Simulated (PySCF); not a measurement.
# Geometry relaxation, with input and output: C₅H₅Cl₃SZr (part 2 of 2)

C₅H₅Cl₃SZr (Zr(C5H4SH)Cl3); PBE0-D3(BJ)/def2-SVP geometry optimisation, gas phase (PySCF 2.14.0). It belongs to a series of runs on one base structure; here: ring: Cp to C5H4SH.

Geometry of the input (Å):
```
Zr 0.1034  0.1229  -1.3120
C  0.0710  -0.9233  0.7994
S  0.5570  -2.6150  0.7287
C  -1.1508  -0.4710  0.5945
C  -1.2561  0.9232  0.5959
C  0.0722  1.3940  0.8288
C  0.9449  0.2287  0.9482
H  1.9205  -2.3220  0.3664
H  -2.1257  -1.1093  0.6323
H  -2.1359  1.5691  0.6538
H  0.3696  2.3946  1.0351
H  1.9865  0.2297  1.2295
Cl 2.0699  -0.3612  -1.9891
Cl -0.2913  2.1472  -2.4652
Cl -1.1679  -1.2836  -2.6022
```

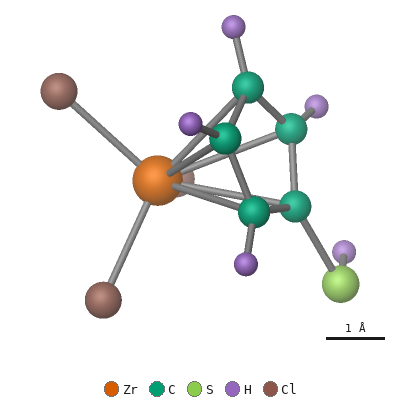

**Figure 1.** The geometry at step 12 of the log (ball-and-stick view, seen at a tilt).

### Trajectory as extended XYZ, continued
```
15
Properties=species:S:1:pos:R:3:forces:R:3 step=7 energy=-54917.12868
Zr    0.0662    0.2126   -1.3790   -0.0131   0.0492  -0.0223
C     0.0712   -0.9444    0.8305    0.0992  -0.0490   0.0384
S     0.5100   -2.6437    0.8746    0.0033   0.0038   0.0022
C    -1.2510   -0.4798    0.6082   -0.0879   0.0323  -0.0292
C    -1.2221    0.9369    0.6220    0.0082   0.0265  -0.0073
C     0.1129    1.3479    0.8413   -0.0049  -0.0107   0.0031
C     0.9153    0.1892    0.9754   -0.0190  -0.0068  -0.0296
H     1.8258   -2.4553    0.6384    0.0010  -0.0024  -0.0055
H    -2.1260   -1.1064    0.4428    0.0019  -0.0079   0.0075
H    -2.0738    1.5967    0.4608   -0.0145  -0.0101   0.0103
H     0.4703    2.3764    0.8750   -0.0092  -0.0033   0.0085
H     1.9911    0.1659    1.1405   -0.0015  -0.0102   0.0105
Cl    2.2774   -0.4211   -1.9258   -0.0024  -0.0233  -0.0011
Cl   -0.2213    2.3393   -2.3571    0.0148  -0.0003   0.0073
Cl   -1.3788   -1.1902   -2.6035    0.0243   0.0123   0.0072
15
Properties=species:S:1:pos:R:3:forces:R:3 step=8 energy=-54917.12833
Zr    0.0693    0.2268   -1.3798    0.0187   0.0355  -0.0144
C     0.0681   -0.9522    0.8227    0.0486  -0.0368   0.0383
S     0.5063   -2.6513    0.8682    0.0003   0.0036  -0.0100
C    -1.2539   -0.4846    0.5991   -0.0610   0.0498  -0.0267
C    -1.2234    0.9327    0.6217    0.0105  -0.0023   0.0087
C     0.1115    1.3402    0.8485   -0.0063  -0.0049   0.0125
C     0.9118    0.1797    0.9771   -0.0025   0.0041  -0.0228
H     1.8232   -2.4626    0.6374   -0.0033  -0.0041  -0.0068
H    -2.1302   -1.1083    0.4297    0.0063  -0.0125   0.0005
H    -2.0740    1.5951    0.4644   -0.0148  -0.0148   0.0056
H     0.4702    2.3679    0.8927   -0.0105  -0.0019   0.0027
H     1.9867    0.1537    1.1481   -0.0026  -0.0072   0.0043
Cl    2.2791   -0.4115   -1.9281   -0.0097  -0.0207   0.0031
Cl   -0.2056    2.3627   -2.3398    0.0155   0.0127   0.0079
Cl   -1.3720   -1.1644   -2.6179    0.0107  -0.0003  -0.0029
15
Properties=species:S:1:pos:R:3:forces:R:3 step=9 energy=-54917.12813
Zr    0.0745    0.2384   -1.3791    0.0388   0.0295   0.0048
C     0.0644   -0.9587    0.8166   -0.0404  -0.0040   0.0147
S     0.5011   -2.6581    0.8561    0.0002   0.0019  -0.0143
C    -1.2579   -0.4869    0.5907    0.0091   0.0332  -0.0157
C    -1.2250    0.9306    0.6229    0.0043  -0.0353   0.0139
C     0.1096    1.3340    0.8569   -0.0034   0.0007   0.0150
C     0.9079    0.1713    0.9800    0.0138   0.0123  -0.0086
H     1.8187   -2.4691    0.6287   -0.0083  -0.0054  -0.0073
H    -2.1349   -1.1083    0.4161    0.0065  -0.0121  -0.0042
H    -2.0750    1.5948    0.4689   -0.0091  -0.0142   0.0016
H     0.4694    2.3607    0.9105   -0.0070   0.0004  -0.0001
H     1.9820    0.1420    1.1557   -0.0040  -0.0011   0.0006
Cl    2.2833   -0.4063   -1.9256   -0.0138  -0.0150   0.0040
Cl   -0.1894    2.3819   -2.3237    0.0182   0.0228   0.0076
Cl   -1.3615   -1.1422   -2.6309   -0.0048  -0.0138  -0.0120
15
Properties=species:S:1:pos:R:3:forces:R:3 step=10 energy=-54917.12814
Zr    0.0785    0.2444   -1.3780    0.0381   0.0281   0.0113
C     0.0619   -0.9621    0.8134   -0.0818   0.0180   0.0003
S     0.4968   -2.6618    0.8472   -0.0010  -0.0012  -0.0138
C    -1.2604   -0.4875    0.5860    0.0460   0.0087  -0.0098
C    -1.2260    0.9296    0.6240   -0.0001  -0.0387   0.0130
C     0.1085    1.3307    0.8622   -0.0006   0.0014   0.0144
C     0.9057    0.1668    0.9821    0.0157   0.0131  -0.0024
H     1.8149   -2.4737    0.6218   -0.0087  -0.0044  -0.0078
H    -2.1374   -1.1077    0.4076    0.0058  -0.0108  -0.0057
H    -2.0756    1.5946    0.4712   -0.0054  -0.0124   0.0004
H     0.4686    2.3570    0.9206   -0.0046   0.0015  -0.0002
H     1.9793    0.1356    1.1602   -0.0039   0.0016   0.0002
Cl    2.2867   -0.4035   -1.9224   -0.0122  -0.0127   0.0029
Cl   -0.1793    2.3924   -2.3141    0.0206   0.0232   0.0090
Cl   -1.3549   -1.1310   -2.6378   -0.0078  -0.0154  -0.0118
15
Properties=species:S:1:pos:R:3:forces:R:3 step=11 energy=-54917.12829
Zr    0.0788    0.2444   -1.3780    0.0309   0.0295   0.0082
C     0.0618   -0.9617    0.8134   -0.0626   0.0163   0.0017
S     0.4965   -2.6614    0.8469   -0.0039  -0.0060  -0.0124
C    -1.2601   -0.4873    0.5859    0.0306  -0.0021  -0.0106
C    -1.2260    0.9294    0.6241    0.0001  -0.0224   0.0121
C     0.1084    1.3310    0.8624   -0.0024   0.0007   0.0128
C     0.9057    0.1671    0.9823    0.0115   0.0091  -0.0035
H     1.8144   -2.4740    0.6207   -0.0053  -0.0027  -0.0082
H    -2.1370   -1.1077    0.4073    0.0068  -0.0096  -0.0054
H    -2.0758    1.5942    0.4714   -0.0059  -0.0108   0.0003
H     0.4682    2.3573    0.9209   -0.0044   0.0020  -0.0002
H     1.9793    0.1360    1.1604   -0.0019   0.0011   0.0007
Cl    2.2866   -0.4039   -1.9228   -0.0101  -0.0130   0.0032
Cl   -0.1785    2.3927   -2.3142    0.0208   0.0184   0.0110
Cl   -1.3550   -1.1321   -2.6369   -0.0041  -0.0104  -0.0097
15
Properties=species:S:1:pos:R:3:forces:R:3 step=12 energy=-54917.12845
Zr    0.0791    0.2444   -1.3778    0.0226   0.0297   0.0046
C     0.0616   -0.9613    0.8134   -0.0319   0.0114   0.0057
S     0.4960   -2.6611    0.8463   -0.0047  -0.0086  -0.0112
C    -1.2596   -0.4872    0.5858    0.0072  -0.0034  -0.0118
C    -1.2260    0.9293    0.6243    0.0006  -0.0091   0.0106
C     0.1083    1.3313    0.8627   -0.0050  -0.0018   0.0115
C     0.9058    0.1676    0.9825    0.0063   0.0035  -0.0054
H     1.8137   -2.4742    0.6193   -0.0030  -0.0018  -0.0083
H    -2.1363   -1.1078    0.4069    0.0063  -0.0088  -0.0052
H    -2.0760    1.5936    0.4716   -0.0067  -0.0092   0.0001
H     0.4678    2.3577    0.9214   -0.0046   0.0016  -0.0002
H     1.9793    0.1366    1.1607   -0.0008   0.0003   0.0010
Cl    2.2863   -0.4044   -1.9232   -0.0073  -0.0136   0.0035
Cl   -0.1774    2.3930   -2.3144    0.0207   0.0143   0.0128
Cl   -1.3552   -1.1336   -2.6356    0.0002  -0.0046  -0.0077
15
Properties=species:S:1:pos:R:3:forces:R:3 step=13 energy=-54917.12863
Zr    0.0797    0.2444   -1.3775    0.0141   0.0293   0.0022
C     0.0613   -0.9608    0.8133   -0.0092   0.0058   0.0076
S     0.4955   -2.6607    0.8453   -0.0051  -0.0099  -0.0097
C    -1.2594   -0.4870    0.5857   -0.0083  -0.0036  -0.0115
C    -1.2262    0.9292    0.6246    0.0008  -0.0008   0.0086
C     0.1080    1.3318    0.8632   -0.0066  -0.0055   0.0097
C     0.9058    0.1682    0.9828    0.0005   0.0009  -0.0066
H     1.8130   -2.4743    0.6168   -0.0015  -0.0010  -0.0083
H    -2.1358   -1.1080    0.4063    0.0061  -0.0075  -0.0046
H    -2.0765    1.5932    0.4718   -0.0062  -0.0077   0.0002
H     0.4671    2.3583    0.9220   -0.0043   0.0013   0.0000
H     1.9793    0.1371    1.1611   -0.0003   0.0000   0.0014
Cl    2.2862   -0.4055   -1.9235   -0.0044  -0.0136   0.0039
Cl   -0.1756    2.3933   -2.3142    0.0205   0.0109   0.0139
Cl   -1.3552   -1.1353   -2.6337    0.0038   0.0013  -0.0069
15
Properties=species:S:1:pos:R:3:forces:R:3 step=14 energy=-54917.12884
Zr    0.0805    0.2445   -1.3770    0.0059   0.0277   0.0019
C     0.0611   -0.9602    0.8134    0.0043  -0.0007   0.0065
S     0.4952   -2.6601    0.8439   -0.0049  -0.0104  -0.0078
C    -1.2594   -0.4868    0.5854   -0.0148  -0.0034  -0.0093
C    -1.2265    0.9294    0.6250   -0.0002   0.0026   0.0055
C     0.1074    1.3323    0.8641   -0.0074  -0.0068   0.0073
C     0.9056    0.1689    0.9833   -0.0033  -0.0008  -0.0060
H     1.8122   -2.4741    0.6123   -0.0005  -0.0006  -0.0080
H    -2.1352   -1.1082    0.4051    0.0050  -0.0063  -0.0038
H    -2.0773    1.5927    0.4722   -0.0051  -0.0056   0.0004
H     0.4660    2.3590    0.9232   -0.0035   0.0008   0.0003
H     1.9790    0.1378    1.1618   -0.0001   0.0003   0.0019
Cl    2.2859   -0.4079   -1.9236   -0.0016  -0.0126   0.0044
Cl   -0.1725    2.3938   -2.3138    0.0201   0.0085   0.0146
Cl   -1.3549   -1.1373   -2.6312    0.0062   0.0073  -0.0079
15
Properties=species:S:1:pos:R:3:forces:R:3 step=15 energy=-54917.12906
Zr    0.0815    0.2450   -1.3764    0.0001   0.0236   0.0032
C     0.0609   -0.9596    0.8134    0.0121  -0.0068   0.0037
S     0.4954   -2.6595    0.8425   -0.0046  -0.0103  -0.0061
C    -1.2595   -0.4867    0.5850   -0.0173  -0.0017  -0.0062
C    -1.2272    0.9295    0.6256   -0.0017   0.0001   0.0023
C     0.1065    1.3329    0.8652   -0.0074  -0.0065   0.0049
C     0.9051    0.1696    0.9839   -0.0048  -0.0016  -0.0038
H     1.8114   -2.4735    0.6054   -0.0004  -0.0004  -0.0076
H    -2.1347   -1.1087    0.4036    0.0042  -0.0046  -0.0028
H    -2.0785    1.5922    0.4727   -0.0038  -0.0035   0.0005
H     0.4645    2.3598    0.9249   -0.0028   0.0004   0.0004
H     1.9785    0.1386    1.1629    0.0001   0.0011   0.0020
Cl    2.2853   -0.4117   -1.9237    0.0003  -0.0102   0.0057
Cl   -0.1676    2.3949   -2.3129    0.0193   0.0077   0.0148
Cl   -1.3544   -1.1389   -2.6281    0.0067   0.0128  -0.0111
15
Properties=species:S:1:pos:R:3:forces:R:3 step=16 energy=-54917.12924
Zr    0.0825    0.2461   -1.3756   -0.0037   0.0159   0.0049
C     0.0608   -0.9590    0.8135    0.0174  -0.0120   0.0001
S     0.4965   -2.6588    0.8420   -0.0049  -0.0106  -0.0053
C    -1.2596   -0.4870    0.5845   -0.0172   0.0021  -0.0028
C    -1.2284    0.9293    0.6261   -0.0032  -0.0046  -0.0003
C     0.1050    1.3333    0.8666   -0.0066  -0.0046   0.0029
C     0.9044    0.1705    0.9847   -0.0046  -0.0016   0.0000
H     1.8107   -2.4724    0.5955   -0.0005  -0.0006  -0.0070
H    -2.1339   -1.1098    0.4016    0.0025  -0.0035  -0.0019
H    -2.0802    1.5913    0.4733   -0.0024  -0.0021   0.0004
H     0.4622    2.3604    0.9273   -0.0026  -0.0002   0.0000
H     1.9776    0.1397    1.1647   -0.0001   0.0021   0.0015
Cl    2.2839   -0.4173   -1.9240    0.0017  -0.0062   0.0077
Cl   -0.1599    2.3970   -2.3113    0.0183   0.0077   0.0155
Cl   -1.3543   -1.1393   -2.6249    0.0060   0.0181  -0.0157
```

### Summary

```tsv
quantity	value
outcome	converged
total energy	−2018.167292 hartree
dipole moment	4.18 D
point group	C1
hardware	1 CPU thread, shared host
wall time	7.4 min
peak memory	1.1 GiB
```

Hardware used: one thread of Intel Xeon Platinum 8375C. The machine was shared with other jobs.
